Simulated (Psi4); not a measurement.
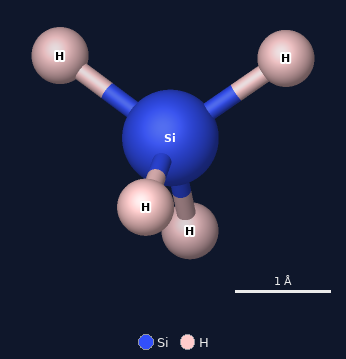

*The input geometry (ball-and-stick view, seen on its broad side).*

## Energy and gradient calculation of SiH$_{4}$

SiH$_{4}$, multiplicity 3, computed with SVWN5/cc-pVTZ, UKS (Psi4 1.11).

The run did not end well. The geometry is that of the parent species in another charge or spin state. The geometry comes from this level: PBE0-D4/def2-TZVP.

**What the program printed**
```
Psi4 1.11 release

gradient() will perform analytic gradient computation.

   => Loading Basis Set <=

    Name: CC-PVTZ
    Role: ORBITAL
    Keyword: BASIS

         ---------------------------------------------------------
                                   SCF
                              UKS Reference
                        1 Threads,   1525 MiB Core
         ---------------------------------------------------------

  ==> Geometry <==

    Molecular point group: c1
    Full point group: C1

    Geometry (in Bohr), charge = 0, multiplicity = 3:

       Center              X                  Y                   Z               Mass
    ------------   -----------------  -----------------  -----------------  -----------------
         SI          -0.000000000000     0.000000000000    -0.000029749961    27.976926534650
         H            1.828499000000    -1.300887460000     1.683716220039     1.007825032230
         H           -2.515225470000     0.084848700000     1.239819560039     1.007825032230
         H           -0.198610220000    -1.398964250000    -2.423603509961     1.007825032230
         H            0.885336690000     2.615003010000    -0.499106419961     1.007825032230

  Running in c1 symmetry.

  Rotational constants: A =      2.84607  B =      2.84604  C =      2.84571 [cm^-1]
  Rotational constants: A =  85323.15506  B =  85321.99264  C =  85312.20175 [MHz]
  Nuclear repulsion =   21.270588284971325

  Charge       = 0
  Multiplicity = 3
  Electrons    = 18
  Nalpha       = 10
  Nbeta        = 8

  ==> Algorithm <==

  SCF Algorithm Type is PK.
  DIIS enabled.
  MOM disabled.
  Fractional occupation disabled.
  Guess Type is SAD.
  Energy threshold   = 1.00e-09
  Density threshold  = 1.00e-06
  Integral threshold = 1.00e-12

  ==> Primary Basis <==

  Basis Set: CC-PVTZ
    Blend: CC-PVTZ
    Number of shells: 36
    Number of basis functions: 90
    Number of Cartesian functions: 99
    Spherical Harmonics?: true
    Max angular momentum: 3

  ==> DFT Potential <==

   => LibXC <=

    Version 7.1.2

   => Composite Functional: SVWN5 <=

    Slater exchange
    Vosko, Wilk & Nusair (VWN5)

    Deriv               =              1
    GGA                 =          FALSE
    Meta                =          FALSE

    Exchange Hybrid     =          FALSE
    MP2 Hybrid          =          FALSE

   => Exchange Functionals <=

    1.0000         XC_LDA_X

   => Correlation Functionals <=

    1.0000     XC_LDA_C_VWN

   => LibXC Density Thresholds  <==

    XC_LDA_C_VWN:  1.00E-15
    XC_LDA_X:  1.00E-15

   => Molecular Quadrature <=

    Radial Scheme          =       TREUTLER
    Pruning Scheme         =           NONE
    Nuclear Scheme         =       TREUTLER

    Blocking Scheme        =         OCTREE
    BS radius alpha        =              1
    Pruning alpha          =              1
    Radial Points          =             99
    Spherical Points       =            590
    Total Points           =         280346
    Total Blocks           =           2071
    Max Points             =            256
    Max Functions          =             90
    Weights Tolerance      =       1.00E-15

  ==> Integral Setup <==

  Using in-core PK algorithm.
   Calculation information:
      Number of atoms:                   5
      Number of AO shells:              36
      Number of primitives:             92
      Number of atomic orbitals:        99
      Number of basis functions:        90

      Integral cutoff                 1.00e-12
      Number of threads:                 1

  Performing in-core PK
  Using 16773120 doubles for integral storage.
  We computed 222111 shell quartets total.
  Whereas there are 222111 unique shell quartets.

  ==> DiskJK: Disk-Based J/K Matrices <==

    J tasked:                  Yes
    K tasked:                   No
    wK tasked:                  No
    Memory [MiB]:              968
    Schwarz Cutoff:          1E-12

  Cached 100.0% of DFT collocation blocks in 0.171 [GiB].

  Minimum eigenvalue in the overlap matrix is 2.2583860748E-03.
  Reciprocal condition number of the overlap matrix is 4.2617630006E-04.
    Using symmetric orthogonalization.

  ==> Pre-Iterations <==

  SCF Guess: Superposition of Atomic Densities via on-the-fly atomic UHF (no occupation information).

   -------------------------
    Irrep   Nso     Nmo
   -------------------------
     A         90      90
   -------------------------
    Total      90      90
   -------------------------

  ==> Iterations <==

                        Total Energy        Delta E     RMS |[F,P]|

   @UKS iter SAD:  -290.36859776039483   -2.90369e+02   0.00000e+00
   @UKS iter   1:  -290.27762474171084    9.09730e-02   4.15572e-03 DIIS/ADIIS/SHIFT
   @UKS iter   2:  -290.35697903096684   -7.93543e-02   1.98082e-03 DIIS/ADIIS/SHIFT
   @UKS iter   3:  -290.36424668659208   -7.26766e-03   4.96791e-04 DIIS/ADIIS/SHIFT
   @UKS iter   4:  -290.36586860926349   -1.62192e-03   1.70686e-04 DIIS/ADIIS/SHIFT
   @UKS iter   5:  -290.36625589557929   -3.87286e-04   8.58192e-05 DIIS/SHIFT
   @UKS iter   6:  -290.36650657501679   -2.50679e-04   6.99234e-05 DIIS/SHIFT
   @UKS iter   7:  -290.36674657742503   -2.40002e-04   7.12115e-05 DIIS/SHIFT
   @UKS iter   8:  -290.36698086752125   -2.34290e-04   9.53381e-05 DIIS/SHIFT
   @UKS iter   9:  -290.36720090040916   -2.20033e-04   1.33298e-04 DIIS/ADIIS/SHIFT
[... 131 lines of further cycles ...]
   @UKS iter 141:  -290.37071984350712   -7.98151e-07   1.21704e-05 DIIS/SHIFT
   @UKS iter 142:  -290.37072048302622   -6.39519e-07   1.37280e-05 DIIS/SHIFT
   @UKS iter 143:  -290.37072087439009   -3.91364e-07   1.62308e-05 DIIS/SHIFT
   @UKS iter 144:  -290.37072171273007   -8.38340e-07   1.64239e-05 DIIS/SHIFT
   @UKS iter 145:  -290.37072260183845   -8.89108e-07   1.65319e-05 DIIS/SHIFT
   @UKS iter 146:  -290.37072409224527   -1.49041e-06   1.36981e-05 DIIS/SHIFT
   @UKS iter 147:  -290.37072497279200   -8.80547e-07   1.39699e-05 DIIS/SHIFT
   @UKS iter 148:  -290.37072641592528   -1.44313e-06   1.06382e-05 DIIS/SHIFT
   @UKS iter 149:  -290.37072702258934   -6.06664e-07   1.26296e-05 DIIS/SHIFT
   @UKS iter 150:  -290.37072810524410   -1.08265e-06   1.15686e-05 DIIS/SHIFT

PsiException: Could not converge SCF iterations in 150 iterations.

  Failed to converge.

psi4.driver.p4util.exceptions.SCFConvergenceError: Could not converge SCF iterations in 150 iterations.

Printing out the relevant lines from the Psithon --> Python processed input file:
    core.set_global_option("DFT_RADIAL_POINTS", 99)
    core.set_global_option("DFT_SPHERICAL_POINTS", 590)
    core.set_global_option("MAXITER", 150)
    core.set_global_option("LEVEL_SHIFT", 0.3)
    core.set_global_option("LEVEL_SHIFT_CUTOFF", 1e-09)
--> e_tot, wfn = gradient('scf', dft_functional={"name": "SVWN5", "x_functionals": {"LDA_X": {}}, "c_functionals": {"LDA_C_VWN": {}}}, return_wfn=True)
    oeprop(wfn, 'LOWDIN_CHARGES', 'WIBERG_LOWDIN_INDICES', 'QUADRUPOLE', title='SCF')

!-------------------------------------------------------!
!                                                       !
!  Could not converge SCF iterations in 150 iterations. !
!                                                       !
!-------------------------------------------------------!

    Psi4 run time: 0:01:47.16
```

This output came from the following input.

**Input (h4si.in)**
```
memory 1600 mb

molecule m {
  0 3
  Si     0.00000000     0.00000000    -0.00018897
  H      1.82849900    -1.30088746     1.68355700
  H     -2.51522547     0.08484870     1.23966034
  H     -0.19861022    -1.39896425    -2.42376273
  H      0.88533669     2.61500301    -0.49926564
  units bohr
  symmetry c1
}

set basis cc-pVTZ
set reference uks
set puream true
set e_convergence 1e-09
set d_convergence 1e-06
set scf_type pk
set dft_radial_points 99
set dft_spherical_points 590
set maxiter 150
set level_shift 0.3
set level_shift_cutoff 1e-09

e_tot, wfn = gradient('scf', dft_functional={"name": "SVWN5", "x_functionals": {"LDA_X": {}}, "c_functionals": {"LDA_C_VWN": {}}}, return_wfn=True)
oeprop(wfn, 'LOWDIN_CHARGES', 'WIBERG_LOWDIN_INDICES', 'QUADRUPOLE', title='SCF')
```

Launch command:
```bash
psi4 -n 1 h4si.in h4si.out
```

**Outcome**

| quantity | value |
| --- | --- |
| outcome | not converged |
| hardware | 1 thread of AMD EPYC (Zen 5), 64 GiB of memory available, shared host |
| wall time | 1.8 min |
| peak memory | 0.71 GiB |

The run did not converge: “Could not converge SCF iterations in 150 iterations.” Its last values are not results. The record of the run, not the program, notes: occupations held by overlap or a lasting level shift; may not be the lowest state.
